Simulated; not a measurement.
```sh
dft run in.yaml --threads 2 --pin off --events-out ev --progress --plain --max-ram 4352MiB
```

```yaml
crystal:
  periodic: [false, false, false]
  atoms:
    - {symbol: Si, position_ang: [-0.583814, -0.154103, -0.169517]}
    - {symbol: Si, position_ang: [1.357521, -0.542625, 1.132142]}
    - {symbol: Cl, position_ang: [0.995298, -1.794012, -0.623684]}
    - {symbol: H, position_ang: [-1.788535, -0.984672, 0.013488]}
    - {symbol: H, position_ang: [-0.501736, 0.650711, -1.402840]}
    - {symbol: H, position_ang: [-1.631429, 1.482013, 0.917675]}
    - {symbol: H, position_ang: [-2.035559, 1.558829, 0.278199]}
basis:
  gaussian: {orbitals: def2-TZVPP}
total_charge: 1
hamiltonian: {xc: {name: B3LYP}, dispersion: d4}
```

What structure does this define?

Formula ClH4Si2(+). Judged by distances it falls into 2 fragments: ClH2Si2, H2.

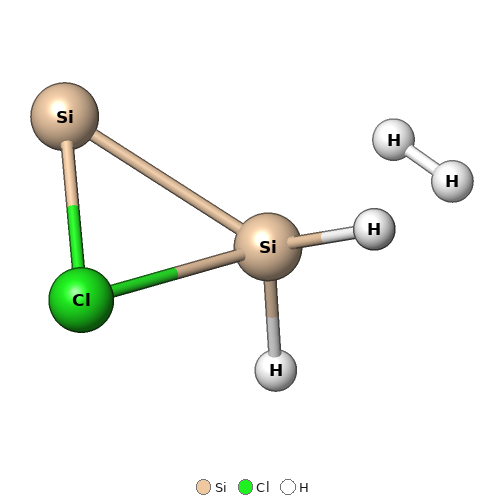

Run time: the B3LYP-D4/def2-TZVPP run behind this (7 atoms in its input) took 2.2 s of wall time on 2 threads of Arm Neoverse V2. The host was shared with other jobs. The program was a development build.
